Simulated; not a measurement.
# Run report: ThAuSi, geometry relaxation

- system: ThAuSi (P-6m2, 3 atoms in the cell)
- method: DFT HSE06, scalar-relativistic, plane waves, PAW, no spin polarisation (unnamed code)

It belongs to a series of runs on one base structure; here: volume 22.102 Å³/atom. Figures and captions count atoms from 1; the log counts them from 0 in places.

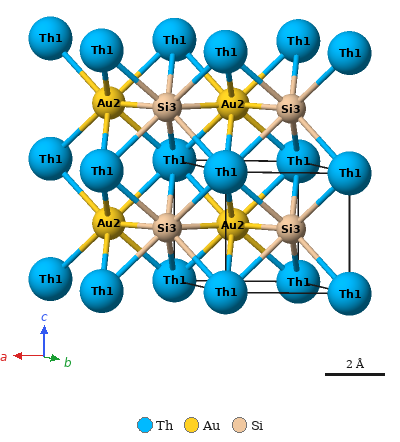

The input geometry (ball-and-stick view of the cell of the calculation, repeated 2 × 1 × 2, seen at an oblique angle; atoms are numbered from 1 in the order of the input). An atom can appear more than once, as a periodic image. Near neighbours in the periodic cell (some may lie outside the picture): Th has 6 Au at 3.23 Å and 6 Si at 3.23 Å; Au has 3 Si at 2.48 Å and 6 Th at 3.23 Å; Si has 3 Au at 2.48 Å and 6 Th at 3.23 Å.

### The input
```yaml
crystal:
  lattice:
    - [4.2873681013, 1.0e-10, 0.0]
    - [-2.1436840508, 3.7129696911, 0.0]
    - [0.0, 0.0, 4.1652687282]
  atoms:
    - { symbol: Th, position: [0.0, 0.0, 0.0] }
    - { symbol: Au, position: [0.6666666667, 0.3333333333, 0.5] }
    - { symbol: Si, position: [0.3333333333, 0.6666666667, 0.5] }
basis:
  ecutwfc: 420
  ecutrho_ratio: 4
kpoints:
  mp_grid: { grid: [6, 6, 6] }
hamiltonian:
  xc: hse06
scf:
  occupations: { method: gaussian, width: 0.05 }
output:
  forces: true
  stress: true
  eigenvalues: true
relax:
  f_tol: 0.01
  max_steps: 40
  cell: { stress_tol: 0.1, fix: [volume] }
```

Machine: 4 threads of Arm Neoverse V1, 24 GiB of memory available, shared host.

Launch command:
```bash
dft run input.yaml --threads 4 --pin off --max-ram 8192MiB --backend cpu --events-out ev --progress --plain --runs-dir out
```

### What the program printed
```
Engine: dft, aarch64-unknown-linux-gnu
Pseudopotentials: kind: paw
Pseudopotential: Th, paw, valence charge 12, recommended cutoff 420 eV (normal), Th.paw
Pseudopotential: Au, paw, valence charge 19, recommended cutoff 420 eV (normal), Au.paw
Pseudopotential: Si, paw, valence charge 4, recommended cutoff 420 eV (normal), Si.paw
Functional definition: HSE06
  parameter a = 0.25
  parameter omega = 0.11/bohr
  exchange = pbe_x - a*pbe_x_sr(omega) + a*exact_x_sr(omega)
  correlation = pbe_c
Crystal: 3 atoms, lattice volume = 66.306 Å³
Basis set: ecut = 420 eV, 1279 PW (Γ), exchange–correlation on 60×60×60 points (8 copies of the dense FFT grid, shifted against one another)
Bands: 22, of which v1, the nominal top of the filled ones, is band 18 counted from 1 (17 counted from 0)
Symmetry: 12 space group operations
Space group: P-6m2 (ITA 187), of the structure as read, at distance tolerance 4.0e-5 Å
k-points: 28 of 216 (time reversal used)
Non-local potential: Th, projectors of the file, l = 0: 3, l = 1: 2, l = 2: 2, l = 3: 3
Non-local potential: Au, projectors of the file, l = 0: 3, l = 1: 2, l = 2: 2, l = 3: 1
Non-local potential: Si, projectors of the file, l = 0: 2, l = 1: 2, l = 2: 2
PAW form: soft (Blöchl's): semilocal exchange-correlation on the pseudo side does not see the compensation charge
PAW frozen core: Th, regenerated for the run's functional, and the local potential with it (the file was generated under x = pbe(κ = 0.804, μ = 0.2195149727645171), c = pbe(β = 0.06672455060314922))
PAW frozen core: Au, regenerated for the run's functional, and the local potential with it (the file was generated under x = pbe(κ = 0.804, μ = 0.2195149727645171), c = pbe(β = 0.06672455060314922))
PAW frozen core: Si, regenerated for the run's functional, and the local potential with it (the file was generated under x = pbe(κ = 0.804, μ = 0.2195149727645171), c = pbe(β = 0.06672455060314922))
PAW one-centre angular grid: Th, 590 points (default); XC on 64 Gauss nodes
PAW one-centre angular grid: Au, 590 points (default); XC on 64 Gauss nodes
PAW one-centre angular grid: Si, 110 points (default); XC on 64 Gauss nodes
Initial density: superposition of atomic densities (neutral atoms: chi_scale 0, normalization atom), corrected by the library's trained network
Initial wavefunctions: pseudopotential atomic-orbital guess
Functional: x = pbe(κ = 0.804, μ = 0.2195149727645171), c = pbe(β = 0.06672455060314922), warm-up for x = pbe(κ = 0.804, μ = 0.2195149727645171) + 0.25 (exact − pbe) at short range (hse, ω = 0.20786987370883472 Å⁻¹), c = pbe(β = 0.06672455060314922); HSE06 as pw.x's `hse` composes it (authors' and Libxc's form: `xc: wpbeh`)
SCF iter   1: F=—  HF=-27021.177354 eV  |F-HF|=—  |Δ(HF+E_count)|=         —  Δρ=4.54e-3  dr2=1.19e-2  ethr=1.77e-3  ⟨swp⟩=5.8  Hψ=2851  notcnv=0
preconditioner: auto → none  [insulator: Δε(μ)=0.069 eV  Ē_g=9.276 eV  σ=0.050 eV  W_gap=0.67  n_scr=20 (ndim 8)  ℏωp=22.8 eV  f_vac=0.000  D(μ)=1.91/eV (n_scr^D=20)]
SCF iter   2: F=—  HF=-27021.178414 eV  |F-HF|=—  |Δ(HF+E_count)|=   1.06e-3  Δρ=2.10e-3  dr2=3.78e-3  ethr=3.41e-5  ⟨swp⟩=5.2  Hψ=2107  notcnv=0  defer=1
SCF iter   3: F=—  HF=-27021.177883 eV  |F-HF|=—  |Δ(HF+E_count)|=   5.31e-4  Δρ=1.33e-3  dr2=8.87e-4  ethr=1.08e-5  ⟨swp⟩=3.9  Hψ=1443  notcnv=0  defer=2
SCF iter   4: F=—  HF=-27021.177861 eV  |F-HF|=—  |Δ(HF+E_count)|=   2.20e-5  Δρ=5.38e-4  dr2=1.19e-4  ethr=2.53e-6  ⟨swp⟩=3.7  Hψ=1373  notcnv=0  defer=1
iter 5 solved again at ethr=2.32e-8 eV; its pass at ethr=3.41e-7 eV (dr2=8.12e-6 eV) is discarded
SCF iter   5: F=—  HF=-27021.177881 eV  |F-HF|=—  |Δ(HF+E_count)|=   2.02e-5  Δρ=1.71e-4  dr2=7.72e-6  ethr=2.32e-8  ⟨swp⟩=5.2  Hψ=2941  notcnv=0  defer=2
SCF iter   6: F=—  HF=-27021.177885 eV  |F-HF|=—  |Δ(HF+E_count)|=   4.61e-6  Δρ=3.81e-5  dr2=3.59e-7  ethr=2.21e-8  ⟨swp⟩=3.1  Hψ=1173  notcnv=0  defer=1
SCF iter   7: F=—  HF=-27021.177886 eV  |F-HF|=—  |Δ(HF+E_count)|=   3.81e-7  Δρ=8.50e-6  dr2=5.46e-8  ethr=1.02e-9  ⟨swp⟩=5.4  Hψ=1732  notcnv=0  defer=1
SCF iter   8: F=—  HF=-27021.177886 eV  |F-HF|=—  |Δ(HF+E_count)|=   1.50e-9  Δρ=2.14e-6  dr2=4.09e-9  ethr=1.56e-10  ⟨swp⟩=5.2  Hψ=1541  notcnv=0  defer=1
SCF iter   9: F=-27021.177886 eV  HF=-27021.177886 eV  |F-HF|=3.27e-11  |Δ(HF+E_count)|=  3.42e-10  Δρ=5.17e-7  dr2=1.20e-10  ethr=1.17e-11  ⟨swp⟩=4.9  Hψ=1548  notcnv=0  defer=1
SCF 1 converged in 9 iterations: F = -27021.177886 eV  dr2 = 1.20e-10
  greatest PAW one-centre occupation: 1.001 electrons in one spin orbital (limit 2), on the Au atom at site 1 (counted from 0), in its partial waves of l = 0
Initial density: handed on by an earlier stage of this run
Initial wavefunctions: those handed on with the density
Functional: x = pbe(κ = 0.804, μ = 0.2195149727645171) + 0.25 (exact − pbe) at short range (hse, ω = 0.20786987370883472 Å⁻¹), c = pbe(β = 0.06672455060314922); HSE06 as pw.x's `hse` composes it (authors' and Libxc's form: `xc: wpbeh`)
Exchange kernel: α = 0.2500, screened, ω = 0.2079 Å⁻¹, Wigner–Seitz truncation, v(0) = 1046.8528 eV·Å³, q-mesh 6×6×6, nearest image of the exchange supercell L = 24.99 Å, pair-density grid 20×20×20, without the augmentation charges, whose exchange is taken in its separable form by FFT convolution over the k-point mesh (sized by the pseudopotential files, 25×25×30 at the most), smooth part of the exact exchange by density-matrix convolution
Frozen-core exchange: fock
iter 1 solved again at ethr=2.94e-4 eV; its pass at ethr=1.00e-1 eV (dr2=1.03e-1 eV) is discarded
SCF iter   1: F=—  HF=-27027.160774 eV  |F-HF|=—  |Δ(HF+E_count)|=         —  Δρ=1.16e-2  dr2=2.21e-1  ethr=2.94e-4  ⟨swp⟩=6.4  Hψ=3338  notcnv=0
eigensolver tolerance schedule calibrated: the retry pair's looser diagonalisation under-reported the residual by θ = 0.49 (0.19/decade); ethr = c·dr2/N_el runs at the constant in force after the calibration composes with the one it found (an armed cap, an earlier calibration), c = 2.7e-2
preconditioner: auto → none  [insulator: Δε(μ)=0.056 eV  Ē_g=11.473 eV  σ=0.050 eV  W_gap=0.53  n_scr=20 (ndim 8)  ℏωp=22.8 eV  f_vac=0.000  D(μ)=1.57/eV (n_scr^D=8)]
SCF iter   2: F=—  HF=-27027.118537 eV  |F-HF|=—  |Δ(HF+E_count)|=   4.22e-2  Δρ=9.39e-3  dr2=1.11e-1  ethr=1.55e-4  ⟨swp⟩=5.6  Hψ=2404  notcnv=0
SCF iter   3: F=—  HF=-27027.095003 eV  |F-HF|=—  |Δ(HF+E_count)|=   2.35e-2  Δρ=1.69e-3  dr2=2.48e-3  ethr=6.98e-5  ⟨swp⟩=4.8  Hψ=2042  notcnv=0
SCF iter   4: F=—  HF=-27027.111540 eV  |F-HF|=—  |Δ(HF+E_count)|=   1.65e-2  Δρ=1.18e-3  dr2=1.43e-3  ethr=1.06e-6  ⟨swp⟩=5.8  Hψ=2478  notcnv=0
SCF iter   5: F=—  HF=-27027.111116 eV  |F-HF|=—  |Δ(HF+E_count)|=   4.24e-4  Δρ=3.09e-4  dr2=7.01e-5  ethr=1.06e-6  ⟨swp⟩=4.9  Hψ=1896  notcnv=0
SCF iter   6: F=—  HF=-27027.111643 eV  |F-HF|=—  |Δ(HF+E_count)|=   5.27e-4  Δρ=1.74e-4  dr2=2.77e-5  ethr=1.69e-8  ⟨swp⟩=6.1  Hψ=2417  notcnv=0
SCF iter   7: F=-27027.111635 eV  HF=-27027.111636 eV  |F-HF|=6.66e-7  |Δ(HF+E_count)|=   7.69e-6  Δρ=3.18e-5  dr2=1.84e-6  ethr=1.69e-8  ⟨swp⟩=5.0  Hψ=1710  notcnv=0
SCF 2 stopped early in 7 iterations: F = -27027.111635 eV  dr2 = 1.84e-6
  greatest PAW one-centre occupation: 1.005 electrons in one spin orbital (limit 2), on the Au atom at site 1 (counted from 0), in its partial waves of l = 0
hybrid outer 1: dexx = +1.993e-2 eV, tail = 4.22e-5 eV
Exchange kernel: α = 0.2500, screened, ω = 0.2079 Å⁻¹, Wigner–Seitz truncation, v(0) = 1046.8528 eV·Å³, q-mesh 6×6×6, nearest image of the exchange supercell L = 24.99 Å, pair-density grid 20×20×20, without the augmentation charges, whose exchange is taken in its separable form by FFT convolution over the k-point mesh (sized by the pseudopotential files, 25×25×30 at the most), smooth part of the exact exchange by density-matrix convolution
Frozen-core exchange: fock
SCF iter   1: F=—  HF=-27027.111456 eV  |F-HF|=—  |Δ(HF+E_count)|=         —  Δρ=8.22e-5  dr2=4.70e-6  ethr=6.03e-7  ⟨swp⟩=9.7  Hψ=2023  notcnv=0
preconditioner: auto → Kerker (q_TF=auto, 2.453 Å⁻¹)  [metal: Δε(μ)=0.051 eV  Ē_g=11.132 eV  σ=0.050 eV  W_gap=0.44  n_scr=20 (ndim 8)  ℏωp=22.8 eV  f_vac=0.000  D(μ)=1.21/eV (n_scr^D=8)]
SCF iter   2: F=—  HF=-27027.111456 eV  |F-HF|=—  |Δ(HF+E_count)|=   5.22e-7  Δρ=3.02e-5  dr2=6.02e-7  ethr=1.18e-8  ⟨swp⟩=3.7  Hψ=1494  notcnv=0
SCF iter   3: F=—  HF=-27027.111457 eV  |F-HF|=—  |Δ(HF+E_count)|=   9.59e-7  Δρ=1.05e-5  dr2=1.62e-7  ethr=1.28e-9  ⟨swp⟩=5.1  Hψ=1604  notcnv=0
SCF iter   4: F=—  HF=-27027.111457 eV  |F-HF|=—  |Δ(HF+E_count)|=   4.68e-8  Δρ=4.61e-6  dr2=2.48e-8  ethr=4.12e-10  ⟨swp⟩=3.6  Hψ=1240  notcnv=0  defer=1
SCF iter   5: F=—  HF=-27027.111457 eV  |F-HF|=—  |Δ(HF+E_count)|=   4.37e-8  Δρ=2.27e-6  dr2=5.44e-9  ethr=5.90e-11  ⟨swp⟩=5.5  Hψ=1668  notcnv=0
SCF iter   6: F=-27027.111457 eV  HF=-27027.111457 eV  |F-HF|=8.73e-11  |Δ(HF+E_count)|=   1.75e-9  Δρ=4.17e-7  dr2=4.81e-10  ethr=1.46e-11  ⟨swp⟩=4.1  Hψ=1412  notcnv=0
SCF 3 stopped early in 6 iterations: F = -27027.111457 eV  dr2 = 4.81e-10
hybrid outer 2: dexx = +1.449e-6 eV, tail = 1.02e-8 eV, Δε = 2.68e-3 eV (about 4.67e-5 eV left of the loop's levels)
Exchange kernel: α = 0.2500, screened, ω = 0.2079 Å⁻¹, Wigner–Seitz truncation, v(0) = 1046.8528 eV·Å³, q-mesh 6×6×6, nearest image of the exchange supercell L = 24.99 Å, pair-density grid 20×20×20, without the augmentation charges, whose exchange is taken in its separable form by FFT convolution over the k-point mesh (sized by the pseudopotential files, 25×25×30 at the most), smooth part of the exact exchange by density-matrix convolution
Frozen-core exchange: fock
SCF iter   1: F=—  HF=-27027.111457 eV  |F-HF|=—  |Δ(HF+E_count)|=         —  Δρ=1.65e-6  dr2=2.22e-9  ethr=1.45e-10  ⟨swp⟩=13.1  Hψ=2487  notcnv=0
preconditioner: auto → Kerker (q_TF=auto, 2.453 Å⁻¹)  [metal: Δε(μ)=0.051 eV  Ē_g=11.131 eV  σ=0.050 eV  W_gap=0.44  n_scr=20 (ndim 8)  ℏωp=22.8 eV  f_vac=0.000  D(μ)=1.21/eV (n_scr^D=8)]
SCF iter   2: F=—  HF=-27027.111457 eV  |F-HF|=—  |Δ(HF+E_count)|=  5.20e-10  Δρ=4.95e-7  dr2=1.46e-10  ethr=6.17e-12  ⟨swp⟩=3.1  Hψ=1349  notcnv=0
SCF iter   3: F=-27027.111457 eV  HF=-27027.111457 eV  |F-HF|=1.46e-11  |Δ(HF+E_count)|=  3.64e-12  Δρ=1.30e-7  dr2=7.76e-11  ethr=1.11e-12 (applied; sched 1.00e-12)  ⟨swp⟩=4.1  Hψ=1297  notcnv=0
SCF 4 converged in 3 iterations: F = -27027.111457 eV  dr2 = 7.76e-11
  Residual-converged pass: ⟨swp⟩=3.8  Hψ=1600  notcnv=0  max |occ|·‖R‖ = 2.3e-7 eV (tolerance 2.3e-7 eV)  dr2=8.46e-11  dr2_onsite=8.22e-13  max |Δocc| = 1.7e-11
hybrid outer 3: dexx = +5.548e-10 eV, tail = 1.61e-10 eV, Δε = 1.60e-4 eV (about 1.98e-5 eV left of the loop's levels)
relax step   1: F+E_penalty+E_count = -27027.11145702 eV  Δ(F+E_penalty+E_count) = +0.000e0 eV  max|allowed force component| = 1.357e-16 eV/Å  Δτ_max = 0.0000 Å  P = -0.202 GPa  Ω = 66.306 Å³  fix = [volume]  reactions: volume -0.202 GPa  (25 SCF iters, accepted)
Exchange kernel: α = 0.2500, screened, ω = 0.2079 Å⁻¹, Wigner–Seitz truncation, v(0) = 1046.8528 eV·Å³, q-mesh 6×6×6, nearest image of the exchange supercell L = 24.99 Å, pair-density grid 20×20×20, without the augmentation charges, whose exchange is taken in its separable form by FFT convolution over the k-point mesh (sized by the pseudopotential files, 25×25×30 at the most), smooth part of the exact exchange by density-matrix convolution
Frozen-core exchange: fock
iter 1 solved again at ethr=1.00e-12 eV; its pass at ethr=1.00e-1 eV (dr2=2.21e-11 eV) is discarded
SCF iter   1: F=—  HF=-27027.111457 eV  |F-HF|=—  |Δ(HF+E_count)|=         —  Δρ=2.34e-7  dr2=2.94e-11  ethr=1.52e-12 (applied; sched 1.00e-12)  ⟨swp⟩=18.9  Hψ=4658  notcnv=68  reapply=14
preconditioner: auto → Kerker (q_TF=auto, 2.453 Å⁻¹)  [metal: Δε(μ)=0.051 eV  Ē_g=11.460 eV  σ=0.050 eV  W_gap=0.44  n_scr=20 (ndim 8)  ℏωp=22.8 eV  f_vac=0.000  D(μ)=1.21/eV (n_scr^D=8)]
SCF iter   2: F=-27027.111457 eV  HF=-27027.111457 eV  |F-HF|=7.28e-12  |Δ(HF+E_count)|=  7.28e-12  Δρ=1.40e-7  dr2=1.48e-11  ethr=1.00e-12  ⟨swp⟩=2.0  Hψ=1108  notcnv=0
SCF 5 converged in 2 iterations: F = -27027.111457 eV  dr2 = 1.48e-11
hybrid outer 1: dexx = +2.589e-11 eV, tail = 3.27e-11 eV
Exchange kernel: α = 0.2500, screened, ω = 0.2079 Å⁻¹, Wigner–Seitz truncation, v(0) = 1046.8528 eV·Å³, q-mesh 6×6×6, nearest image of the exchange supercell L = 24.99 Å, pair-density grid 20×20×20, without the augmentation charges, whose exchange is taken in its separable form by FFT convolution over the k-point mesh (sized by the pseudopotential files, 25×25×30 at the most), smooth part of the exact exchange by density-matrix convolution
Frozen-core exchange: fock
SCF iter   1: F=—  HF=-27027.111457 eV  |F-HF|=—  |Δ(HF+E_count)|=         —  Δρ=1.73e-7  dr2=1.43e-11  ethr=3.43e-12  ⟨swp⟩=16.1  Hψ=2617  notcnv=1
preconditioner: auto → Kerker (q_TF=auto, 2.453 Å⁻¹)  [metal: Δε(μ)=0.051 eV  Ē_g=11.136 eV  σ=0.050 eV  W_gap=0.44  n_scr=20 (ndim 8)  ℏωp=22.8 eV  f_vac=0.000  D(μ)=1.21/eV (n_scr^D=8)]
SCF iter   2: F=-27027.111457 eV  HF=-27027.111457 eV  |F-HF|=7.28e-12  |Δ(HF+E_count)|=  3.64e-12  Δρ=1.04e-7  dr2=6.37e-12  ethr=1.00e-12  ⟨swp⟩=2.0  Hψ=1108  notcnv=0
SCF 6 converged in 2 iterations: F = -27027.111457 eV  dr2 = 6.37e-12
  Residual-converged pass: ⟨swp⟩=2.4  Hψ=1119  notcnv=0  max |occ|·‖R‖ = 2.2e-7 eV (tolerance 2.3e-7 eV)  dr2=6.23e-12  dr2_onsite=1.01e-13  max |Δocc| = 1.6e-12
hybrid outer 2: dexx = +1.677e-12 eV, tail = 1.29e-11 eV, Δε = 4.06e-6 eV (about 8.94e-6 eV left of the loop's levels)
relax step   2: F+E_penalty+E_count = -27027.11145702 eV  Δ(F+E_penalty+E_count) = -1.455e-10 eV  max|allowed force component| = 1.234e-16 eV/Å  Δτ_max = 0.0000 Å  P = -0.202 GPa  Ω = 66.306 Å³  fix = [volume]  reactions: volume -0.202 GPa  stress off target by 8.55e-3 GPa on what of the cell is left free  SCF on the basis re-selected at this cell (its energy is not comparable with the rows above)  (4 SCF iters)
basis re-selected at this cell: Δ(F+E_penalty+E_count) = -1.455e-10 eV, ΔP = +0.000 GPa vs the last step (what re-selecting the basis moved, of the pressure what is left beyond the Pulay correction that the steps carried, after the strain that the cell walked since its last selection, with what the two solves' SCF thresholds leave and, on support functions, any second-order correction that the steps lacked; it is no measure of the basis error at this ecutwfc). This SCF's stress stands 8.55e-3 GPa from its target on what of the cell is left free (relax.cell.stress_tol is 1.00e-1 GPa) and its largest allowed force component is 1.23e-16 eV/Å (relax.f_tol is 1.00e-2 eV/Å): within both
hybrid SCF converged: 2 outer / 4 inner (+0 warm-up), last move |dexx| = 1.68e-12 eV, tail = 1.29e-11 eV
Stability not checked: this state was not tested for a lower state beside it, because the functional holds exact exchange (a hybrid, or Hartree-Fock), whose exchange loop this test does not read (fock_operator; see scf.lower_state_search)
Free energy (F): -27027.111457 eV
Frozen-core exchange: fock
Harris-Foulkes:  -27027.111457 eV  (|F-HF|=7.28e-12)
Internal energy: -27027.109947 eV  (E = F + TS)
E sigma→0 (E₀):  -27027.110702 eV
Entropy (-TS):   -0.001510 eV (-0.503 meV/atom)
Fermi energy:    15.111022 eV
--- Per-component energies (eV) ---
  E_band       = -366.026995
  E_kinetic    = 868.634173
  E_local      = -3007.064703  (includes V_loc(G=0)·N_el)
  E_nonlocal   = 248.942539
  E_hartree    = 1249.213437
  E_xc         = -537.054100
  E_vxc        = -401.502826  (∫ρ·V_xc dr)
  E_exx        = -98.872053  (= α·E_x^exact, valence–valence)
  E_paw        = -22307.249477  (= ΣΔE_a)
  E_vpaw       = -375.720361  (= ΣTr[D̂ρ^β])
  E_aug_tail   = 0.001421  (compensation charges beyond the density's cutoff)
  E_ewald      = -3441.446913
  E_core_change = -2.214271  (= ΣΔE_core)
  E_smearing   = -0.001510  (= −TS)
  E_closure    = -0.000000  (closes the sum)
  Σ components = -27027.111457   (vs F -27027.111457, Δ=0.00e0)
--- Forces (eV/Å), atoms counted from 1 ---
  atom   1  Th    -0.00000000    -0.00000000    -0.00000000
  atom   2  Au     0.00000000     0.00000000     0.00000000
  atom   3  Si    -0.00000000    -0.00000000    -0.00000000
  max |Σ_I F_I| component: 2.96e-16 eV/Å
--- Stress (GPa, compression-positive) ---
       -0.197940       0.000000       0.000000
        0.000000      -0.197940       0.000000
        0.000000       0.000000      -0.210769
  P = ⅓ Tr σ = -0.2022 GPa (-2.022 kbar)
--- Band table (eV; the first three rows and the last of 28) ---
  k-point 0: bands = ["-96.2198", "-46.3984", "-46.3984", "-46.2262", "-27.5697", "-4.2238", "-4.0620", "-4.0620", "3.5697", "7.8148", "7.8148", "8.3824", "8.8378", "8.8378", "14.2308", "14.2308", "14.3550", "14.4886", "16.7314", "17.9633", "17.9633", "17.9730"]
  k-point 1: bands = ["-96.2198", "-46.3983", "-46.3983", "-46.2263", "-27.5658", "-4.3909", "-4.0501", "-4.0501", "3.9517", "7.7328", "7.7328", "8.5467", "8.8297", "8.8297", "13.0968", "14.4420", "14.4420", "15.1089", "16.8324", "17.4477", "17.4477", "18.1483"]
  k-point 2: bands = ["-96.2198", "-46.3983", "-46.3983", "-46.2265", "-27.5580", "-4.6955", "-4.0260", "-4.0260", "4.7798", "7.6011", "7.6011", "8.7669", "8.7669", "8.9982", "11.2440", "15.0384", "15.0384", "16.2347", "16.9961", "16.9961", "17.0445", "17.7589"]
  k-point 27: bands = ["-96.2199", "-46.3975", "-46.3970", "-46.2260", "-27.5362", "-4.5958", "-4.3674", "-4.3001", "5.5391", "7.8050", "8.5969", "8.6046", "8.8187", "9.7539", "9.7951", "12.9661", "13.1341", "14.6520", "17.6444", "17.8089", "18.1623", "18.4537"]
--- Relaxed structure (1 steps of the walk, 1 accepted, 1 SCFs on fresh bases) ---
  F+E_penalty+E_count = -27027.11145702 eV   max|allowed force component| = 1.234e-16 eV/Å   (the final SCF, on the basis selected at the relaxed cell)
  cell:  # Å, volume = 66.3064 Å³
    - [4.287368101328374, 1.3660243525288735e-10, 0.0]
    - [-2.1436840507824884, 3.7129696910571264, 0.0]
    - [0.0, 0.0, 4.1652687282]
  atoms:
    - { symbol: Th, position: [0.0, 0.0, 0.0] }
    - { symbol: Au, position: [0.6666666666666665, 0.33333333333333326, 0.49999999999999994] }
    - { symbol: Si, position: [0.3333333333333332, 0.6666666666666665, 0.49999999999999994] }
```

### Trajectory as extended XYZ (Å, eV, eV/Å), 2 frames, from step=1 to step=2
```
3
Lattice="4.2874 0.0000 0.0000 -2.1437 3.7130 0.0000 0.0000 0.0000 4.1653" Properties=species:S:1:pos:R:3:forces:R:3 step=1 energy=-27027.11146 pressure_GPa=-0.20
Th    0.0000    0.0000    0.0000    0.0000   0.0000   0.0000
Au    2.1437    1.2377    2.0826    0.0000   0.0000   0.0000
Si    0.0000    2.4753    2.0826    0.0000   0.0000   0.0000
3
Lattice="4.2874 0.0000 0.0000 -2.1437 3.7130 0.0000 0.0000 0.0000 4.1653" Properties=species:S:1:pos:R:3:forces:R:3 step=2 energy=-27027.11146 pressure_GPa=-0.20
Th    0.0000    0.0000    0.0000    0.0000   0.0000   0.0000
Au    2.1437    1.2377    2.0826    0.0000   0.0000   0.0000
Si    0.0000    2.4753    2.0826    0.0000   0.0000   0.0000
```

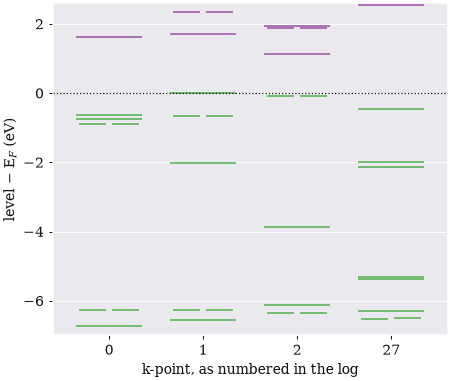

Kohn–Sham levels near the Fermi level (dotted) at the few k-points that the log prints; levels within 0.02 eV of each other stand side by side. The system is metallic on the full mesh.

### Results in brief

| quantity | value |
| --- | --- |
| outcome | converged |
| space group (tolerance 0.01 Å) | P-6m2 (187) |
| electrons treated | 35 |
| free energy | −27027.1115 eV |
| Fermi energy | 15.111 eV |
| gap on the k-point mesh | none (metallic) |
| pressure | −0.20 GPa |
| final volume | 66.31 Å³ |
| largest force (length of the vector) at the end | under 0.001 eV/Å |
| final cell | a = 4.287 Å, b = 4.287 Å, c = 4.165 Å, α = 90.00°, β = 90.00°, γ = 120.00° |
| wall time | 74 s (CPU time 4.5 min) |
| peak memory | 2.8 GiB |

### Remarks

Spin–orbit coupling is left out, which matters for Au and Th.
